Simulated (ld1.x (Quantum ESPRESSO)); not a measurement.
**Potassium: generating and testing a PAW potential**

Task: generate the file, and judge it by its errors in other configurations, its logarithmic derivatives, its ghosts and its cutoff.

Method: ld1.x (Quantum ESPRESSO) 7.5, PBEsol, scalar-relativistic.

## (1) Settings

Typed settings, in words:

```
element                 : potassium (K, Z = 19)
type                    : PAW
frozen core             : [Ne]
valence charge          : 9
reference configuration : 3s2 3p6 4s1 4p0
partial waves           : 3s (bound): rcut 2.00, rcutus 2.30 bohr; 4s (bound): rcut 2.00, rcutus 2.30 bohr; 3p (bound): rcut 2.30, rcutus 2.55 bohr; 4p (bound, empty): rcut 2.30, rcutus 2.55 bohr; 3d channel at 0.2 Ry: rcut 2.30, rcutus 2.60 bohr; 3d channel at 1.8 Ry: rcut 2.30, rcutus 2.60 bohr
local potential         : all-electron potential smoothed inside 2.15 bohr (lloc = -1)
core correction         : Bessel-smoothed model core, default radius (core density twice the valence density)
augmentation charge     : BESSEL, radius 2.25 bohr
```

An earlier all-electron run gives the scale for the radii.

All-electron outer shells of the reference configuration (PBEsol, scalar-relativistic, ld1.x):

| shell | level (eV) | outermost node (bohr) | outermost maximum (bohr) |
| --- | --- | --- | --- |
| 2s | -352.86 | 0.11 | 0.32 |
| 2p | -279.90 | – | 0.26 |
| 3s | -35.27 | 0.48 | 1.08 |
| 3p | -18.80 | 0.45 | 1.15 |
| 4s | -2.30 | 1.59 | 4.23 |
| 4p | -0.79 | 1.88 | 5.71 |

## (2) The generation run

The input, K.in:

```
 &input
   title='K', zed=19., rel=1, dft='PBESOL', iswitch=3,
   config='[Ar] 3d-2 4s1 4p0',
   nld=3, rlderiv=2.85, eminld=-5.0, emaxld=5.0, deld=0.02
 /
 &inputp
   pseudotype=3, lpaw=.true., tm=.true., lloc=-1, rcloc=2.15,
   nlcc=.true., new_core_ps=.true.,
   which_augfun='BESSEL', rmatch_augfun=2.25,
   file_pseudopw='K.UPF', file_wfcaegen='ae.wfc', file_wfcncgen='nc.wfc', file_beta='beta', file_chi='chi', file_wfcusgen='us.wfc'
 /
6
3S  1  0   2.00   0.00  2.00  2.30  0.0
4S  2  0   1.00   0.00  2.00  2.30  0.0
3P  2  1   6.00   0.00  2.30  2.55  0.0
4P  3  1   0.00   0.00  2.30  2.55  0.0
3D  3  2  -2.00   0.20  2.30  2.60  0.0
3D  3  2  -2.00   1.80  2.30  2.60  0.0
 &test
   configts(1)='3s2 3p6 4s1 4p0'
 /
```

The run is started by

```console
$ ld1.x < K.in > K.out
```

What the program wrote to K.out (without the banner and most projector matrices):

```text
     Program LD1 v.7.5
     --------------------------- All-electron run ----------------------------

     K
     scalar relativistic calculation

     atomic number is 19.00
     dft =PBESOL   lsd =0 sic =0 latt =0  beta=0.20 tr2=1.0E-14
     Exchange-correlation= PBESOL
                           (   1   4  10   8   0   0   0)
     mesh =1165 r(mesh) = 100.03909 a.u. xmin = -7.00 dx = 0.01250
     1 Ry =  13.60569312 eV, c = 137.03599908

     n l     nl                  e(Ry)          e(Ha)          e(eV)
     1 0     1S 1( 2.00)      -258.5105      -129.2553     -3517.2149
     2 0     2S 1( 2.00)       -25.9349       -12.9675      -352.8625
     2 1     2P 1( 6.00)       -20.5724       -10.2862      -279.9020
     3 0     3S 1( 2.00)        -2.5921        -1.2960       -35.2669
     3 1     3P 1( 6.00)        -1.3816        -0.6908       -18.7971
     4 0     4S 1( 1.00)        -0.1691        -0.0846        -2.3011
     4 1     4P 1( 0.00)        -0.0584        -0.0292        -0.7947

     final scf error:  5.7E-15 reached in  26 iterations

     Etot =   -1202.570258 Ry,    -601.285129 Ha,  -16361.801890 eV

     Ekin =    1209.590518 Ry,     604.795259 Ha,   16457.317391 eV
     Encl =   -2863.646898 Ry,   -1431.823449 Ha,  -38961.900909 eV
     Eh   =     516.546269 Ry,     258.273135 Ha,    7027.970025 eV
     Exc  =     -65.060147 Ry,     -32.530074 Ha,    -885.188397 eV

     normalization and overlap integrals

     s(1S/1S) =  1.000000  <r> =   0.0811  <r2> =    0.0089  r(max) =   0.0533
     s(2S/2S) =  1.000000  <r> =   0.3881  <r2> =    0.1786  r(max) =   0.3184
     s(2P/2P) =  1.000000  <r> =   0.3508  <r2> =    0.1527  r(max) =   0.2640
     s(3S/3S) =  1.000000  <r> =   1.2696  <r2> =    1.8680  r(max) =   1.0839
     s(3P/3P) =  1.000000  <r> =   1.4351  <r2> =    2.4512  r(max) =   1.1538
     s(4S/4S) =  1.000000  <r> =   5.0250  <r2> =   29.1577  r(max) =   4.2336
     s(4P/4P) =  1.000000  <r> =   7.0721  <r2> =   58.2879  r(max) =   5.7148

     ------------------------ End of All-electron run ------------------------

     --------------------- Generating PAW atomic setup --------------------

      Generating local potential from pseudized AE potential:
      Matching radius rcloc =   2.1500

      Local pseudo, rcloc= 2.129 Estimated cut-off energy=     5.48 Ry

      Computing core charge for nlcc:

       r > 0.66 : true rho core
      Core charge pseudized with two Bessel functions
      Integrated core pseudo-charge :   5.68
      Wfc-us  3S rcutus= 2.295  Estimated cut-off energy=    10.43 Ry
      Wfc-us  4S rcutus= 2.295  Estimated cut-off energy=    21.52 Ry
      Wfc-us  3P rcutus= 2.536  Estimated cut-off energy=    13.16 Ry
      Wfc-us  4P rcutus= 2.536  Estimated cut-off energy=    24.82 Ry
      Wfc-us  3D rcutus= 2.600  Estimated cut-off energy=    16.74 Ry
      Wfc-us  3D rcutus= 2.600  Estimated cut-off energy=    31.99 Ry

     Required augmentation: BESSEL   radius:    2.250000
     Suggested rho cutoff for augmentation:  19.33 Ry

     Estimated PAW energy = -111.294855 Ryd

     The PAW screened D coefficients
     0.28787     0.71400     0.00000     0.00000     0.00000     0.00000
     0.71400     0.24746     0.00000     0.00000     0.00000     0.00000
     0.00000     0.00000    -0.97009    -0.02037     0.00000     0.00000
     0.00000     0.00000    -0.02037    -0.07734     0.00000     0.00000
     0.00000     0.00000     0.00000     0.00000    -0.08306    -0.13260
     0.00000     0.00000     0.00000     0.00000    -0.13260    -1.91776

     The PAW descreened D coefficients (US)
     0.29074     0.07265     0.00000     0.00000     0.00000     0.00000
     0.07265    -0.15712     0.00000     0.00000     0.00000     0.00000
     0.00000     0.00000     0.52275    -0.22258     0.00000     0.00000
     0.00000     0.00000    -0.22258    -0.25271     0.00000     0.00000
     0.00000     0.00000     0.00000     0.00000     0.21810    -0.30774
     0.00000     0.00000     0.00000     0.00000    -0.30774    -3.20934

     ------------------- End of pseudopotential generation -------------------

     [... the all-electron block is printed once more ...]


     Computing logarithmic derivative in   2.85574
     Computing logarithmic derivative in   2.85574
     Computing the partial wave expansion
     R is outside the sphere for l=    0 j= 0.00
     R is outside the sphere for l=    0 j= 0.00
     R is outside the sphere for l=    1 j= 0.00
     R is outside the sphere for l=    1 j= 0.00
     R is outside the sphere for l=    2 j= 0.00
     R is outside the sphere for l=    2 j= 0.00

     ---------------------- Testing the pseudopotential ----------------------

     K
     scalar relativistic calculation

     atomic number is 19.00   valence charge is  9.00
     dft = SLA  PW   PSX  PSC   lsd =0 sic =0 latt =0  beta=0.20 tr2=1.0E-14
     mesh =1165 r(mesh) = 100.03909 xmin = -7.00 dx = 0.01250

     n l     nl             e AE (Ry)        e PS (Ry)    De AE-PS (Ry)
     1 0     3S   1( 2.00)       -2.59207       -2.59206       -0.00001
     2 1     3P   1( 6.00)       -1.38156       -1.38155       -0.00001
     2 0     4S   1( 1.00)       -0.16913       -0.16913       -0.00000
     3 1     4P   1( 0.00)       -0.05841       -0.05841       -0.00000

     eps = 8.6E-16  iter =  6

     Etot =   -1202.570258 Ry,    -601.285129 Ha,  -16361.801890 eV
     Etotps =  -111.294853 Ry,     -55.647426 Ha,   -1514.243610 eV

     Ekin =      69.900354 Ry,      34.950177 Ha,     951.042761 eV
     Encl =    -161.690199 Ry,     -80.845100 Ha,   -2199.907229 eV
     Ehrt =      45.555158 Ry,      22.777579 Ha,     619.809497 eV
     Ecxc =     -65.060165 Ry,     -32.530083 Ha,    -885.188640 eV
     (Ecc =     -16.804254 Ry,      -8.402127 Ha,    -228.633520 eV)

     ---------------------- End of pseudopotential test ----------------------
```

Wall time 1.7 s (1 thread of Neoverse-N1, shared host). This counts the later configuration tests of the new file too.

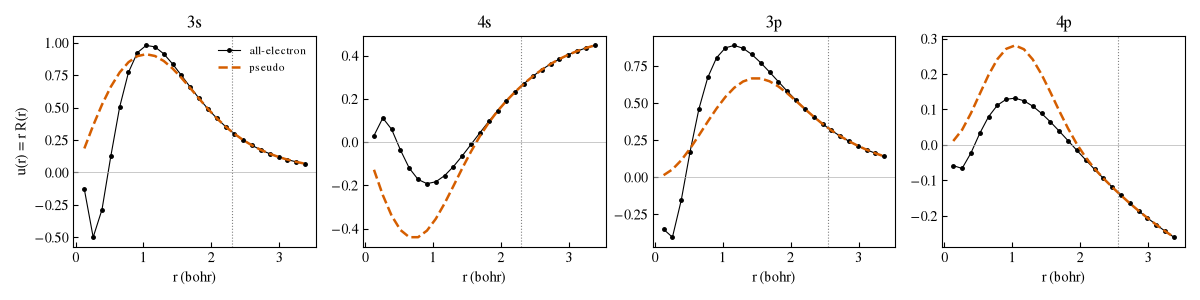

All-electron and pseudo partial waves (3s, 4s, 3p, 4p), with the matching radii dotted. The curves join 26 sampled radii, too few to resolve the innermost nodes.

## (3) Transferability test

The input, K.test.in:

```
 &input
   title='K', zed=19., rel=1, dft='PBESOL', iswitch=2,
   config='[Ar] 3d-2 4s1 4p0'
 /
 &test
   file_pseudo='K.UPF', nconf=6,
   configts(1)='3s2 3p6 4s1 4p0',
   configts(2)='3s2 3p6 4s0 4p0',
   configts(3)='3s2 3p6 4s0.5 4p0',
   configts(4)='3s2 3p6 4s0 4p1',
   configts(5)='3s2 3p5 4s1 4p0',
   configts(6)='3s1 3p6 4s1 4p0'
 /
```

The run is started by

```console
$ ld1.x < K.test.in > K.test.out
```

K.test.out, the pseudopotential blocks:

```text
     ---------------------- Testing the pseudopotential ----------------------

     K
     scalar relativistic calculation

     atomic number is 19.00   valence charge is  9.00
     dft =SLA  PW   PSX  PSC   lsd =0 sic =0 latt =0  beta=0.20 tr2=1.0E-14
     mesh =1165 r(mesh) = 100.03909 xmin = -7.00 dx = 0.01250

     n l     nl             e AE (Ry)        e PS (Ry)    De AE-PS (Ry)
     1 0     3S   1( 2.00)       -2.59207       -2.59206       -0.00001
     2 1     3P   1( 6.00)       -1.38156       -1.38155       -0.00001
     2 0     4S   1( 1.00)       -0.16913       -0.16913       -0.00000
     3 1     4P   1( 0.00)       -0.05841       -0.05841       -0.00000

     eps = 6.8E-16  iter =  6

     Etot =   -1202.570258 Ry,    -601.285129 Ha,  -16361.801890 eV
     Etotps =  -111.294853 Ry,     -55.647426 Ha,   -1514.243611 eV

     Ekin =      69.900354 Ry,      34.950177 Ha,     951.042762 eV
     Encl =    -161.690199 Ry,     -80.845100 Ha,   -2199.907230 eV
     Ehrt =      45.555158 Ry,      22.777579 Ha,     619.809497 eV
     Ecxc =     -65.060165 Ry,     -32.530083 Ha,    -885.188640 eV
     (Ecc =     -16.804254 Ry,      -8.402127 Ha,    -228.633520 eV)

     ---------------------- End of pseudopotential test ----------------------

     ---------------------- Testing the pseudopotential ----------------------

     K
     [...]
     n l     nl             e AE (Ry)        e PS (Ry)    De AE-PS (Ry)
     1 0     3S   1( 2.00)       -3.03828       -3.03820       -0.00008
     2 1     3P   1( 6.00)       -1.82492       -1.82514        0.00021
     2 0     4S   1( 0.00)       -0.44603       -0.44581       -0.00023
     3 1     4P   1( 0.00)       -0.26939       -0.26978        0.00039

     eps = 1.7E-15  iter = 12

     Etot =   -1202.260299 Ry,    -601.130150 Ha,  -16357.584684 eV
     Etotps =  -110.984938 Ry,     -55.492469 Ha,   -1510.027011 eV
     dEtot_ae =       0.309959 Ry
     dEtot_ps =       0.309914 Ry,   Delta E=       0.000045 Ry

     [...]
     ---------------------- End of pseudopotential test ----------------------

     ---------------------- Testing the pseudopotential ----------------------

     K
     [...]
     n l     nl             e AE (Ry)        e PS (Ry)    De AE-PS (Ry)
     1 0     3S   1( 2.00)       -2.79864       -2.79869        0.00005
     2 1     3P   1( 6.00)       -1.58723       -1.58736        0.00013
     2 0     4S   1( 0.50)       -0.30858       -0.30855       -0.00003
     3 1     4P   1( 0.00)       -0.17176       -0.17180        0.00004

     eps = 1.0E-15  iter = 10

     Etot =   -1202.451145 Ry,    -601.225572 Ha,  -16360.181272 eV
     Etotps =  -111.175739 Ry,     -55.587869 Ha,   -1512.622987 eV
     dEtot_ae =       0.119113 Ry
     dEtot_ps =       0.119114 Ry,   Delta E=      -0.000000 Ry

     [...]
     ---------------------- End of pseudopotential test ----------------------

     ---------------------- Testing the pseudopotential ----------------------

     K
     [...]
     n l     nl             e AE (Ry)        e PS (Ry)    De AE-PS (Ry)
     1 0     3S   1( 2.00)       -2.70245       -2.70197       -0.00047
     2 1     3P   1( 6.00)       -1.49023       -1.49014       -0.00009
     2 0     4S   1( 0.00)       -0.21396       -0.21373       -0.00023
     3 1     4P   1( 1.00)       -0.10042       -0.10040       -0.00002

     eps = 6.5E-16  iter = 12

     Etot =   -1202.458727 Ry,    -601.229363 Ha,  -16360.284430 eV
     Etotps =  -111.183396 Ry,     -55.591698 Ha,   -1512.727170 eV
     dEtot_ae =       0.111531 Ry
     dEtot_ps =       0.111456 Ry,   Delta E=       0.000075 Ry

     [...]
     ---------------------- End of pseudopotential test ----------------------
```

2 tests gave no usable energy difference (3s2 3p5 4s1 4p0; 3s1 3p6 4s1 4p0); the test run stopped with "negative rho".

The tests as a table, with energies relative to 3s2 3p6 4s1 4p0.

```csv
valence configuration,charge,ΔE all-electron (eV),error AE − PS (meV)
3s2 3p6 4s0 4p0,+1,4.217,+0.6
3s2 3p6 4s0.5 4p0,+0.5,1.621,0.0
3s2 3p6 4s0 4p1,0,1.517,+1.0
```

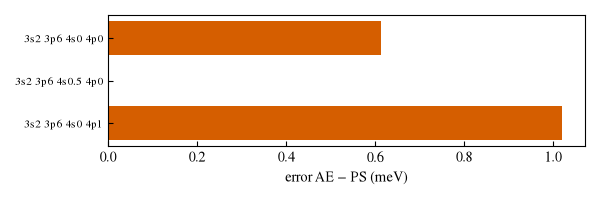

Error of the potential in each test configuration.

## (4) Scattering by logarithmic derivatives

Taken from the files of the generation run. The phase is arctan(r·u′/u) with u = r·R, unwrapped, with energies in Ry. A pole is an energy at which the radial function vanishes at the test radius. The pseudo phase is shifted by a multiple of π to meet the all-electron one at the reference energy. Levels narrower than the energy grid can be missing from the poles. Left out: s, where the overlap operator is not positive , so their phases aren't trusted. The last column is the largest difference on the grid between −1 and +1 Ry.

| channel | radius (bohr) | reference (Ry) | poles AE | poles PS | window around the reference with phases within 0.05 rad (Ry) | largest difference near zero (rad) |
| --- | --- | --- | --- | --- | --- | --- |
| p | 2.86 | -0.06 | -1.24, 3.63 | -1.24, 2.05 | below 0.7 | 0.278 |
| d | 2.86 | 0.20 | 0.72, 4.70 | 0.72, 4.50 | the whole range | 0.001 |

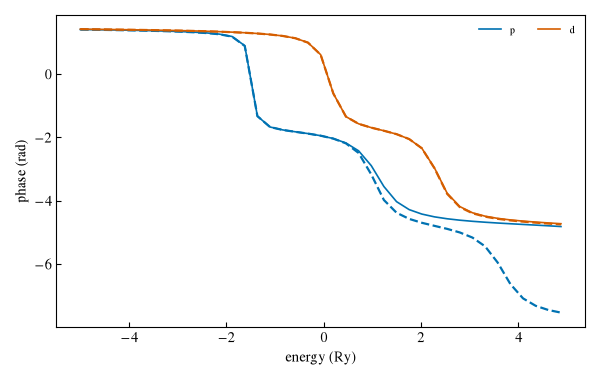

Phases by channel: all-electron solid, pseudo dashed.

## (5) Plane-wave convergence, by spherical Bessel functions

A separate test, outside the generator: the pseudo-atom's Hamiltonian at the reference potential is diagonalised in spherical Bessel functions j_l(qr) that vanish at 20 bohr, with q² up to the cutoff.

No cutoffs are read. The overlap operator is not positive in s (lowest eigenvalue -0.052), so the test is not defined there. The ghost test is not conclusive.

## (6) Outcome

| quantity | value |
| --- | --- |
| cutoffs | not determined |
| bound ghosts | not determined |
| largest test error (AE − PS) | +1.0 meV, for 3s2 3p6 4s0 4p1 (2 tests unsolved) |
| largest phase difference near zero energy, channels read | 0.278 rad |
| lowest eigenvalue of the overlap (Bessel basis) | -0.052 (s) |

In words: The overlap operator is not positive definite in s, so a plane-wave run would break down once the basis is large enough. By total energies transferability is very good where solved: the largest error is 1.0 meV on 1.5 eV, for 3s2 3p6 4s0 4p1. The test run broke off, so later configurations gave nothing; the verdict rests on few tests. No cutoffs are read. Ghosts could not be judged. Of the channels read, p scatters worst near zero energy, by up to 0.28 rad. All of this concerns the isolated atom, not yet a solid.
